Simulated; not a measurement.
CH3Br: energy and gradient calculation

CH3Br, SMILES CBr, computed with BCCD(T)/def2-mTZVP, RHF.

A bond length was changed on purpose from its optimised value. Figures and captions count atoms from 1; the log counts them from 0 in places.

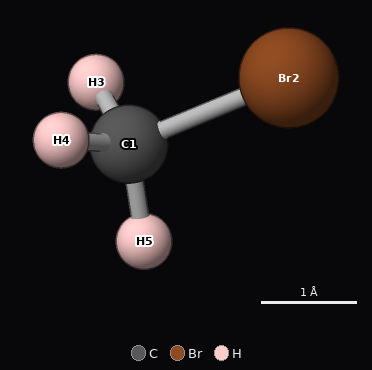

**Figure 1.** The input geometry (ball-and-stick view, seen at a tilt; atoms are numbered from 1 in the order of the input).

Input file:
```yaml
basis:
  gaussian:
    orbitals: def2-mTZVP
crystal:
  periodic: [false, false, false]
  atoms:
    - {symbol: C, position_ang: [-0.137422, 0.081119, 0.075262]}
    - {symbol: Br, position_ang: [0.969978, -1.206881, -0.846338]}
    - {symbol: H, position_ang: [0.516500, 0.973700, 0.351300]}
    - {symbol: H, position_ang: [-0.537422, -0.396581, 0.964862]}
    - {symbol: H, position_ang: [-0.936122, 0.378719, -0.597638]}
correlation:
  method: bccd_t
output:
  forces: true
```

Hardware: 1 thread of Arm Neoverse V1, 24 GiB of memory available, shared host.

Run as:
```bash
dft run in.yaml --threads 1 --pin off --max-ram 2610MiB --events-out events.jsonl --progress --plain --runs-dir runs
```

The program's output:
```
Functional definition: HF
  name "HF"
  exchange = exact_x
  correlation = 0
603 factors; integrals over basis functions are off by at most 1.1e-3 eV
mean field evaluation 1: about -71076.4279 eV, gradient 1.4e1 eV
mean field evaluation 2: about -71076.4280 eV, gradient 1.4e1 eV
mean field evaluation 4: about -71077.0189 eV, gradient 1.4e0 eV
mean field evaluation 8: about -71077.0250 eV, gradient 2.1e-5 eV
mean field evaluation 16: about -71077.0256 eV, gradient 7.7e-2 eV
mean field -71077.02495372 eV, -2612.0324893115 hartree, gradient 8.4e-7 eV, S^2 0.000000; 0 other end points of the search recorded, 0 dependent functions left out
10 core orbitals not correlated: weight in the atoms' cores, before any rotation towards them, 1.000 or more for the frozen orbitals, at most 0.000 for the correlated occupied ones
reference -71077.02495372 eV, -2612.0324893115 hartree; 12, 12 occupied and 42, 42 virtual orbitals, 603 factors
second order -9.83765205 eV of doubles, -0.00000000 eV of singles
cycle   1  -10.04140427 eV  change   -2.0e-1 eV  update   6.2e-2
cycle   2  -10.29517401 eV  change   -2.5e-1 eV  update   2.0e-2
cycle   3  -10.33181409 eV  change   -3.7e-2 eV  update   8.4e-3
cycle   4  -10.33112615 eV  change    6.9e-4 eV  update   2.0e-3
cycle   5  -10.33251248 eV  change   -1.4e-3 eV  update   6.7e-4
cycle   6  -10.33246076 eV  change    5.2e-5 eV  update   1.6e-4
cycle   7  -10.33248203 eV  change   -2.1e-5 eV  update   4.4e-5
cycle   8  -10.33248236 eV  change   -3.3e-7 eV  update   1.1e-5
cycle   9  -10.33248153 eV  change    8.2e-7 eV  update   3.1e-6
perturbative correction -0.30887126 eV, -0.0113508096 hartree
the calculation of the forces begins
Total energy: -71087.66630652 eV, -2612.4235518138 hartree
Atom 0 at    -0.137422     0.081119     0.075262 Å, force     0.671316     1.381819     0.519189 eV/Å
Atom 1 at     0.969978    -1.206881    -0.846338 Å, force     0.269938    -0.309933    -0.222856 eV/Å
Atom 2 at     0.516500     0.973700     0.351300 Å, force    -0.935433    -1.182792    -0.348294 eV/Å
Atom 3 at    -0.537422    -0.396581     0.964862 Å, force     0.003856     0.044905     0.047656 eV/Å
Atom 4 at    -0.936122     0.378719    -0.597638 Å, force    -0.009676     0.066001     0.004305 eV/Å
Dipole moment:    -0.241796     0.275880     0.198577 e Å
```

Results in brief:

- outcome: converged
- total energy: −2612.423552 hartree
- SCF energy: −2612.032489 hartree
- MP2 energy: −2612.394016 hartree
- correlation energy: −0.391063 hartree
- (T) correction: −0.011351 hartree
- basis functions: 64
- largest force: 1.622 eV/Å
- T1 diagnostic: 0.007
- SCF solution under orbital rotations: stable
- wall time: 8.1 s
- peak memory: 0.23 GiB
